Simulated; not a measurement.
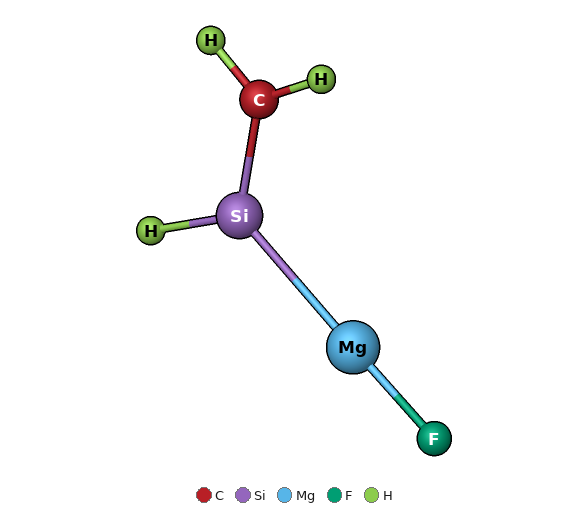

The computed structure is the end point of a PBE-D4/def2-SVP optimisation. No frequency run is at hand to confirm it as a minimum. Method: RKS PBE-D4/def2-SVP.

Give the dipole moment at this level.

Answer. 1.29 D.

What is the dispersion correction?

Answer. −11.9 kJ/mol.

The run behind this (7 atoms in its input) took 8.5 s on 2 threads of Arm Neoverse V1. The host was shared with other jobs. The program was a development build.
